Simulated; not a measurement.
**C2H9BO2Si (SMILES COBO[SiH2]C): density, localisation and related maps**

Input

```
crystal:
  periodic: [false, false, false]
  atoms:
    - symbol: C
      position_ang: [-2.314327, 3.567528, 0.343429]
    - symbol: C
      position_ang: [0.937615, -1.368744, 2.288020]
    - symbol: B
      position_ang: [-1.712203, 1.848646, 1.941807]
    - symbol: O
      position_ang: [-1.553469, 2.460569, 0.742745]
    - symbol: O
      position_ang: [-0.932730, 0.783045, 2.239414]
    - symbol: Si
      position_ang: [0.268348, 0.063058, 1.300035]
    - symbol: H
      position_ang: [-1.647742, 4.416888, 0.126283]
    - symbol: H
      position_ang: [-2.870197, 3.324146, -0.575720]
    - symbol: H
      position_ang: [-3.034174, 3.873091, 1.120975]
    - symbol: H
      position_ang: [-2.535190, 2.240938, 2.741710]
    - symbol: H
      position_ang: [-0.321654, -0.408933, 0.011863]
    - symbol: H
      position_ang: [1.341754, 1.061488, 1.014801]
    - symbol: H
      position_ang: [0.140689, -2.095550, 2.507313]
    - symbol: H
      position_ang: [1.356425, -1.019660, 3.244124]
    - symbol: H
      position_ang: [1.733799, -1.887354, 1.731362]
basis:
  gaussian: {orbitals: def2-SVPD}
output: {forces: true, orbitals: {seedname: orbitals}}
hamiltonian: {xc: {name: PBE0}}
```

Command:

```sh
dft run input.yaml --threads 4 --pin off --max-ram 7830MiB --events-out events.jsonl --progress --plain --runs-dir runs
```

Geometry: PBE0-D3(BJ)/def2-SVP.

Method: isolated molecule in a Gaussian basis; Kohn-Sham density functional theory, functional PBE0.

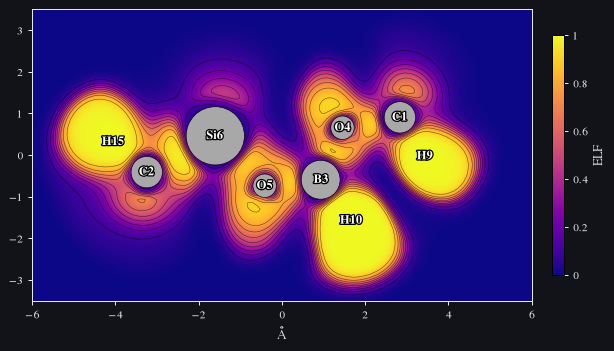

Figure 1. Electron localisation function on the plane of atoms O4, C1 and H9. Grey discs cover the atomic cores.

Q: Interpret the plot.

A: The plane passes through C, B, O, Si and H nuclei. B–O (1.35 Å): the ELF peaks at about 0.90 between the atoms: a polar covalent bond. C–O (1.40 Å): the ELF peaks at about 0.90 between the atoms, as expected for a shared but strongly polarised pair. Si–O (1.69 Å): the ELF peaks at about 0.90 between the atoms (a shared but strongly polarised pair). C–Si (1.86 Å): the ELF peaks at about 0.95 between the atoms (a shared electron pair). C–H (1.10 Å): the ELF climbs to about 1 towards the hydrogen, as it does in any bond to H (an ordinary covalent bond to hydrogen). The ELF also peaks beside O5 and O4, away from the bonds: lone-pair regions.

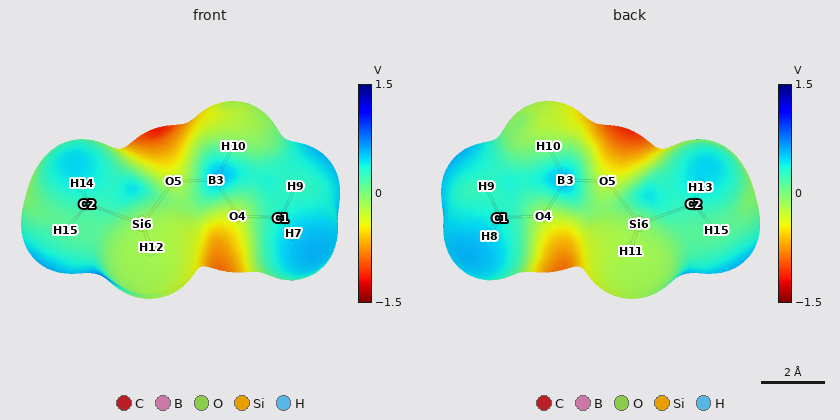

Figure 2. The electrostatic potential painted on the density surface at 0.001 e/bohr³, seen from the front and from behind; red is negative and blue positive.

Q: Describe the electrostatic potential map.

A: The most negative region (about −1.1 V, or −25 kcal/mol for a unit charge) lies over O5, the most positive (about +0.6 V, or +14 kcal/mol for a unit charge) over the C, H and Si atoms. O5 is a likely acceptor of a hydrogen bond.

Q: How polar is the molecule by this calculation?

A: Its dipole moment is 0.74 D.

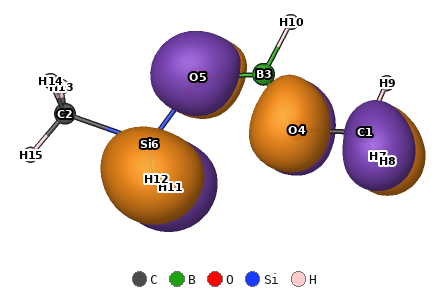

Figure 3. The HOMO at ±0.08 Å⁻³ᐟ² (orange and purple are the two phases), seen across its widest extent.

Q: Where does this orbital lie, and at what energy?

A: Its weight (Hirshfeld) is mainly on O4 (about 25 %), O5 (about 25 %), Si6 (about 10 %), H12 (about 10 %), H11 (about 10 %) and C1 (about 5 %). Its energy is −8.55 eV.

Run time: the run behind this (15 atoms in its input) needed 5.4 s (wall time) on 4 threads of Arm Neoverse V1. The host was shared with other jobs. The program was a development build.
